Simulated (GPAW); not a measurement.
# SnS (puckered monolayer (GeS type)): G0W0 with GPAW, start to end, part 2 of 2

How does a plane-wave GW calculation on SnS (puckered monolayer (GeS type)) run from the first input to the gap?

GPAW 26.7.0; LDA and many-body steps on it, plane waves. Known limits of the many-body steps: not at the basis limit; no spin-orbit coupling.

So far. Step 4 (Bands along the symmetry lines): The gap is 1.167 eV, as in the run before at this level. Step 5 (Empty states on the mesh, 8×8×1 mesh, 358 bands): On this mesh the gap is 1.167 eV.

## (6) Screening and self-energy, 8×8×1 mesh, 161 bands, screening to 48 eV

G0W0 replaces the xc potential by the self-energy, built once from these orbitals. Only a window of levels is corrected, while the sums run over the empty bands that the input names.

This step: G0W0 on LDA, plane waves, PAW.

Contents of run.py:

```python
import json
import numpy as np
from gpaw.mpi import world
from gpaw.response.g0w0 import G0W0

gw = G0W0('full.gpw',
    filename='gw',
    kpts=[0, 15],
    bands=(18, 22),
    ecut=48,
    nbands=161,
    truncation='2D',
    integrate_gamma='sphere',
    q0_correction=True,
    frequencies={'type': 'nonlinear', 'domega0': 0.15, 'omega2': 15.0},
    eta=0.1,
    nblocksmax=True)
gw.calculate()
res = {mode: {k: v for k, v in r.items() if k != 'sigma_eskwn'}
       for mode, r in gw.all_results.items()}

if world.rank == 0:
    with open('result.json', 'w') as f:
        json.dump(res, f, default=lambda x: x.tolist())
```

Run with:

```sh
mpirun -n 16 gpaw python run.py
```

Numbers of over 12 decimals in the logs are rounded to 6 here.

The log of the run:

```text
Using integrator: PointIntegrator
NonLinearFrequencyDescriptor(from 0.000 to 63.793 eV, 155 points)
Nonperiodic BCs:  [False False  True]
Using integrator: PointIntegrator
NonLinearFrequencyDescriptor(from 0.000 to 63.793 eV, 155 points)
Nonperiodic BCs:  [False False  True]
Applying analytical 2D correction to W:
    Evaluating Gamma point contribution to W on a 15x15x1 grid
  ___  _ _ _
 |   || | | |
 | | || | | |
 |__ ||_____|
 |___|

BZ k-points: Symmetries present (total): 2

  [... matrices ...]
64 k-points: 8 x 8 x 1 Monkhorst-Pack grid + [1/16,1/16,0.000000]
25 k-points in the irreducible part of the Brillouin zone
       k-points in crystal coordinates                weights
   0:     0.00000000    0.00000000    0.00000000          1/64
   1:     0.00000000    0.12500000    0.00000000          2/64
   2:     0.00000000    0.25000000    0.00000000          2/64
   3:     0.00000000    0.37500000    0.00000000          2/64
   4:     0.00000000    0.50000000    0.00000000          1/64
   5:     0.12500000    0.00000000    0.00000000          2/64
   6:     0.12500000    0.12500000    0.00000000          4/64
   7:     0.12500000    0.25000000    0.00000000          4/64
   8:     0.12500000    0.37500000    0.00000000          4/64
   9:     0.12500000    0.50000000    0.00000000          2/64
          ...
  24:     0.50000000    0.50000000    0.00000000          1/64

Distributing spins, k-points and bands (1 x 2 x 4) over 2 processes
Number of blocks: 8

Quasi particle states:
k-points (IBZ indices): [0, 15]
Band range: (18, 22)
  [... matrices ...]
Computational parameters:
Plane wave cut-off: 48 eV
Number of bands: 161
Coulomb cutoff: 2D
Broadening: 0.1 eV

fxc modes: GW
Kernel: RPA
Using full-frequency real axis integration
Summing all q:

Calculating screened Coulomb potential
2D Coulomb truncation
NonLinearFrequencyDescriptor(from 0.000 to 63.793 eV, 155 points)
Removing empty qpoint cache files...

Calculating chi0 body with:
    Ground state adapter containing:
    Number of spins: 1
    Number of kpoints: 64
    Number of irreducible kpoints: 25
    Number of completely occupied states: 20
    Number of partially occupied states: 20
    Occupied states memory: 8.544921875 M / cpu

    Linear response parametrization:
    q_c: [0.0, 0.0, 0.0]
    Number of frequency points: 155
    Planewave cutoff: 48.0
    Number of bands: 161
    Number of planewaves: 155
    Broadening (eta): 0.1
    comm.size: 16
    kncomm.size: 2
    blockcomm.size: 8

    Memory estimate of potentially large arrays:
        chi0_wGG: 7.102728 M / cpu
Integrating chi0 body.

Symmetries of q_c:
    Direct symmetries (Uq -> q): 2
    Indirect symmetries (TUq -> q): 2
In total 4 allowed symmetries.

  [... matrices ...]
25 groups of equivalent kpoints. 60.9375% reduction.

Integral kind: spectral function
Integrating chi0 head and wings.

Symmetries of q_c:
    Direct symmetries (Uq -> q): 2
    Indirect symmetries (TUq -> q): 2
In total 4 allowed symmetries.

  [... matrices ...]
25 groups of equivalent kpoints. 60.9375% reduction.

Integral kind: spectral function wings

Calculating chi0 body with:
    Ground state adapter containing:
    Number of spins: 1
    Number of kpoints: 64
    Number of irreducible kpoints: 25
    Number of completely occupied states: 20
    Number of partially occupied states: 20
    Occupied states memory: 8.544921875 M / cpu

    Linear response parametrization:
[... the further q-points ...]

Results:
f:      Occupation numbers
eps:     KS-eigenvalues [eV]
vxc:     KS vxc [eV]
exx:     Exact exchange [eV]
sigma:   Self-energies [eV]
dsigma:  Self-energy derivatives
Z:       Renormalization factors
qp:      QP-energies [eV]

k-point 0 (0): (0.000, 0.000, 0.000)                GW
band       f     eps     vxc     exx   sigma  dsigma       Z      qp
                                                                   GW
  18   1.000  -2.031 -14.799 -17.407   2.495  -0.437   0.696  -2.110
  19   1.000  -0.074 -15.468 -17.140   1.659  -0.381   0.724  -0.083
  20   0.000   1.155  -9.542  -5.787  -2.746  -0.325   0.755   1.917
  21   0.000   3.475 -10.317  -5.779  -3.569  -0.339   0.747   4.199

k-point 1 (15): (0.375, 0.000, 0.000)                GW
band       f     eps     vxc     exx   sigma  dsigma       Z      qp
                                                                   GW
  18   1.000  -0.905 -13.732 -15.015   1.235  -0.390   0.719  -0.940
  19   1.000  -0.012 -15.495 -16.441   1.142  -0.362   0.734   0.131
  20   0.000   1.353 -12.290  -8.388  -2.716  -0.330   0.752   2.244
  21   0.000   2.428 -11.046  -6.923  -2.948  -0.357   0.737   3.294
```

Wall time 3 min (16 MPI ranks of Arm Neoverse V2, shared host); peak memory 7.3 GiB.

This step gave:

* G0W0 gap on the points computed: 1.785 eV
* least direct G0W0 gap on the computed points: 2.000 eV
* Z at the valence top: 0.7345
* Z at the conduction bottom: 0.7547
* starting gap on the mesh: 1.167 eV
* k of the valence top: 0.375, 0, 0
* k of the conduction bottom: 0, 0, 0

The gap on the mesh goes from 1.17 eV to 1.79 eV, a correction of +0.62 eV.

Limits: finite bands, cutoff and mesh; no spin-orbit coupling. v1 is the top filled band, c1 the lowest empty one. Levels before and after the correction, in eV, zero at the valence-band top of each column:

```csv
,conduction bottom,valence top
Kohn-Sham,1.17,0.00
G0W0,1.79,0.00
```

```csv
,level,energy (eV)
Kohn-Sham,Γ v2,-2.019
Kohn-Sham,Γ v1,-0.061
Kohn-Sham,Γ c1,1.167
Kohn-Sham,Γ c2,3.487
Kohn-Sham,(0.375 0 0) v2,-0.893
Kohn-Sham,(0.375 0 0) v1,0.000
Kohn-Sham,(0.375 0 0) c1,1.365
Kohn-Sham,(0.375 0 0) c2,2.441
G0W0,Γ v2,-2.241
G0W0,Γ v1,-0.214
G0W0,Γ c1,1.785
G0W0,Γ c2,4.068
G0W0,(0.375 0 0) v2,-1.071
G0W0,(0.375 0 0) v1,0.000
G0W0,(0.375 0 0) c1,2.113
G0W0,(0.375 0 0) c2,3.163
```

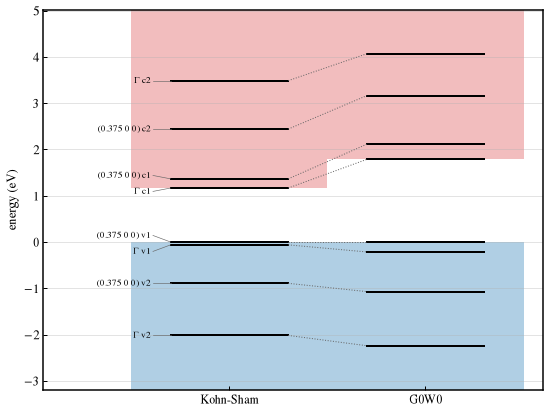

Levels before and after the correction. Shaded: valence and conduction bands.

## (7) Where the time went

Times are wall times on 16 MPI ranks of Arm Neoverse V2, shared host, good to a factor of about two.

```csv
step,time,share,memory (GiB)
relaxation,2.2 min,24 %,4.0
ground state,7.4 s,1 %,3.0
bands along the symmetry lines,8.5 s,2 %,2.8
empty states on the mesh,3.7 min,40 %,25
screening and self-energy,3 min,33 %,7.3
```

## (8) Outcome

```json
{
 "LDA gap": "1.17 eV, indirect",
 "G0W0 gap on the mesh": "1.79 eV",
 "GW settings": "8×8×1 mesh, 161 bands, screening to 48 eV, full frequency, Hilbert transform",
 "known limits": "not at the basis limit; no spin-orbit coupling"
}
```

G0W0 moves the gap on the mesh from 1.17 eV to 1.79 eV (+0.62 eV), with Z of 0.73 and 0.75 at the edges. Only 2 of the mesh's irreducible points were corrected, so a valley elsewhere could overtake. Against experiment, by G0W0@LDA: the direct gap of 2.00 eV lies +0.05 eV from the measured 1.95 eV (exciton, on SiO2, 2024). An exciton line or allowed optical edge lies below the quasiparticle gap by the binding energy; a forbidden edge can push the onset above it. The computed sheet is free-standing; a substrate or cover screens it further and lowers both gap and binding, while the exciton line moves little. The calculation has static nuclei and no excitons; a measured gap holds zero-point and thermal motion, which mostly lowers it. Bands and cutoff are finite, so the gap is not at the basis limit. The miss can reach some tenths of an eV and take either sign; the mesh is an error of its own. These stock PAW sets were not made for GW. In the G0W0 run levels were corrected at 2 k points alone, so a gap called «on the mesh» is the least over those, and an edge elsewhere would be missed. The many-body steps are scalar-relativistic: spin-orbit coupling is not in them.

[Paths, hosts, dates, memory and timing lines, banners, echoed tables and standing remarks are left out of the program output.]

[Logs are printed without paths, hosts, clocks, repeated set-up lines and the standing remarks that a program may print on its own settings, such as how far it seeks lower states.]

[Runs of the session that timed out or met a known fault of the program may be left out.]

[Hosts, paths, dates, database ids (printed as entryN), source tags and the programs' standing remarks are cut or masked in the printed files.]
